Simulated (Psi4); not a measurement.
**BOF (fluoro(oxo)borane) at TPSS/cc-pVTZ**

Aim: the vertical singlet–triplet gap of BOF (fluoro(oxo)borane) at TPSS/cc-pVTZ, from 2 runs. 

Program for the calculation: Psi4 1.11.

5 further runs of the same task are left out: 5 that didn't finish.

### 1 The molecule

BOF: 3 atoms, total charge 0, spin state singlet. SMILES: `O=BF`. Geometry: relaxed at PBE0-D4/def2-TZVP.

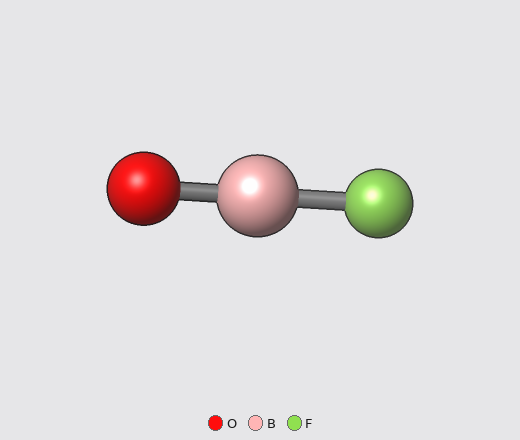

The structure, seen from a chosen angle (oxygen red, boron pink, fluorine green).

### 2 Energy and forces at TPSS/cc-pVTZ

File job.in:

```
memory 1600 mb

molecule molecule1 {
  O      1.85778975    -1.06788423     0.90687957
  B      0.03836144    -0.02192082     0.01870829
  F     -1.89615119     1.08999403    -0.92558786
  units au
  symmetry c1
  no_reorient
  no_com
}

set {
  reference            rks
  puream               true
  e_convergence        1e-09
  d_convergence        1e-08
  scf_type             pk
  dft_radial_points    99
  dft_spherical_points 590
}

E, wfn = gradient("tpss/cc-pVTZ", return_wfn=True)
oeprop(wfn, "LOWDIN_CHARGES", "QUADRUPOLE", "DIPOLE", title="TPSS")
```

The run is started by

```bash
psi4 -i job.in -o job.out -n 1
```

job.out:

```text
[...]
  Running in c1 symmetry.
[...]
  Nuclear repulsion =   51.438950188684615
[...]
  Multiplicity = 1
[...]
  Nalpha       = 11
  Nbeta        = 11
[...]
    Number of basis functions: 90
[...]
   @RKS iter   1:  -199.83507452278732   -2.94537e-01   9.73270e-03 ADIIS/DIIS
[...]
   @RKS iter  11:  -200.09813680709632   -1.25056e-12   3.20370e-09 DIIS
[...]
    Orbital Energies [Eh]
    ---------------------
    Doubly Occupied:
       1A    -24.494431     2A    -18.891050     3A     -6.681983
       4A     -1.217545     5A     -0.931806     6A     -0.555920
       7A     -0.473040     8A     -0.473040     9A     -0.379390
      10A     -0.317997    11A     -0.317997
[...]
  @RKS Final Energy:  -200.09813680709632
   => Energetics <=
    Nuclear Repulsion Energy =             51.4389501886846148
    One-Electron Energy =                -377.7554970152702936
    Two-Electron Energy =                 149.3907728314894143
    DFT Exchange-Correlation Energy =     -23.1723628120000527
    Empirical Dispersion Energy =           0.0000000000000000
    VV10 Nonlocal Energy =                  0.0000000000000000
    Total Energy =                       -200.0981368070963242
[...]
  -Total Gradient:
     Atom            X                  Y                   Z
    ------   -----------------  -----------------  -----------------
       1       -0.016434041646     0.009443597764    -0.008021362126
       2        0.006931433502    -0.003977861211     0.003381835086
       3        0.009508159802    -0.005468930741     0.004642237820
[...]
 Multipole Moments:
 ------------------------------------------------------------------------------------
     Multipole            Electronic (a.u.)      Nuclear  (a.u.)        Total (a.u.)
 ------------------------------------------------------------------------------------
 L = 1.  Multiply by 2.5417464519 to convert [e a0] to [Debye]
 Dipole X            :          1.3707967           -2.0112355           -0.6404388
 Dipole Y            :         -0.7890568            1.1572683            0.3682115
 Dipole Z            :          0.6690680           -0.9817127           -0.3126448
 Magnitude           :                                                    0.8021772
 L = 2.  Multiply by 1.3450342976 to convert [e a0^2] to [Debye ang]
 Quadrupole XX       :        -72.8498050           59.9769241          -12.8728809
 Quadrupole XY       :         35.7762081          -34.4765809            1.2996272
[...]
```

It took 26 s on 1 thread of Intel Xeon Platinum 8223CL at 3.00GHz (Skylake/Cascade Lake), shared host; peak memory 0.82 GiB.

### 3 The triplet

File input.dat:

```
memory 1.6 GB

molecule m {
  0 3
  O      1.85778975    -1.06788423     0.90687957
  B      0.03836144    -0.02192082     0.01870829
  F     -1.89615119     1.08999403    -0.92558786
  units au
  symmetry c1
  no_reorient
  no_com
}

set {
  basis cc-pVTZ
  reference uks
  puream true
  e_convergence 1e-09
  d_convergence 1e-08
  scf_type pk
  dft_radial_points 99
  dft_spherical_points 590
  maxiter 100
}

result, w = gradient('tpss', return_wfn=True)
oeprop(w, 'MULLIKEN_CHARGES', 'MAYER_INDICES', 'DIPOLE')
```

The run is started by

```bash
psi4 input.dat output.dat -n 1
```

output.dat:

```text
[...]
  Running in c1 symmetry.
[...]
  Nuclear repulsion =   51.438950188684615
[...]
  Multiplicity = 3
[...]
  Nalpha       = 12
  Nbeta        = 10
[...]
    Number of basis functions: 90
[...]
   @UKS iter   1:  -199.63698056703575   -9.64432e-02   7.25310e-03 ADIIS/DIIS
[...]
   @UKS iter  13:  -199.81388434425691   -1.27898e-12   5.30374e-09 DIIS
[...]
   @S^2 Observed:                2.002384186E+00
[...]
    Orbital Energies [Eh]
    ---------------------
    Alpha Occupied:
       1A    -24.501361     2A    -19.044150     3A     -6.748265
       4A     -1.222980     5A     -1.085429     6A     -0.566823
       7A     -0.518404     8A     -0.507562     9A     -0.487307
      10A     -0.461348    11A     -0.419986    12A     -0.086076
    Alpha Virtual:
      13A     -0.062927    14A     -0.042793    15A      0.110825
      16A      0.126999    17A      0.134079    18A      0.205510
      19A      0.305428    20A      0.305639    21A      0.512953
      22A      0.530165    23A      0.556241    24A      0.558882
      25A      0.615928    26A      0.630292    27A      0.760310
[...]
  @UKS Final Energy:  -199.81388434425691
   => Energetics <=
    Nuclear Repulsion Energy =             51.4389501886846148
    One-Electron Energy =                -376.2023281763201794
    Two-Electron Energy =                 148.0317973874698225
    DFT Exchange-Correlation Energy =     -23.0823037440911563
    Empirical Dispersion Energy =           0.0000000000000000
    VV10 Nonlocal Energy =                  0.0000000000000000
    Total Energy =                       -199.8138843442569055
[...]
  -Total Gradient:
     Atom            X                  Y                   Z
    ------   -----------------  -----------------  -----------------
       1       -0.161854289717     0.093149099594    -0.079036565457
       2        0.119276180992    -0.068771494070     0.058277192885
       3        0.042583538463    -0.024380727941     0.020762023435
[...]
 Multipole Moments:
 ------------------------------------------------------------------------------------
     Multipole            Electronic (a.u.)      Nuclear  (a.u.)        Total (a.u.)
 ------------------------------------------------------------------------------------
 L = 1.  Multiply by 2.5417464519 to convert [e a0] to [Debye]
 Dipole X            :          2.1021759           -2.0112355            0.0909403
 Dipole Y            :         -1.2107009            1.1572683           -0.0534325
 Dipole Z            :          1.0264008           -0.9817127            0.0446880
 Magnitude           :                                                    0.1145522
[...]
  Mulliken Charges: (a.u.)
   Center  Symbol    Alpha    Beta     Spin     Total
       1     O     4.20611  3.46813  0.73798  0.32576
       2     B     3.25302  2.08824  1.16478 -0.34126
       3     F     4.54087  4.44363  0.09724  0.01550
   Total alpha = 12.00000, Total beta = 10.00000, Total charge = -0.00000
  Mayer Bond Indices:
  Total Bond Index:
  Irrep: 1 Size: 3 x 3
[...]
```

Run time: 43 s. Hardware: 1 thread of Intel Xeon Platinum 8223CL at 3.00GHz (Skylake/Cascade Lake), shared host; peak memory 0.82 GiB.

### 4 Summary of results

At TPSS/cc-pVTZ:

| quantity | value |
| --- | --- |
| singlet: total energy | -200.09814 Eh |
| singlet: dipole moment | 2.04 D |
| singlet: HOMO energy | -8.65 eV |
| singlet: LUMO energy | -0.79 eV |
| singlet: HOMO–LUMO gap | 7.86 eV |
| singlet: largest force on an atom | 1.058 eV/Å |
| triplet: total energy | -199.81388 Eh |
| triplet: dipole moment | 0.29 D |
| triplet: HOMO energy (highest over α and β) | -2.34 eV |
| triplet: ⟨S²⟩ | 2.002 |
| triplet: largest force on an atom | 10.427 eV/Å |
| vertical energy of the triplet above the singlet | 7.735 eV |

At this shape the triplet lies 7.73 eV (746 kJ/mol) above the singlet. The largest force (singlet) is 1.06 eV/Å: the shape isn't a stationary point for this species at this level.
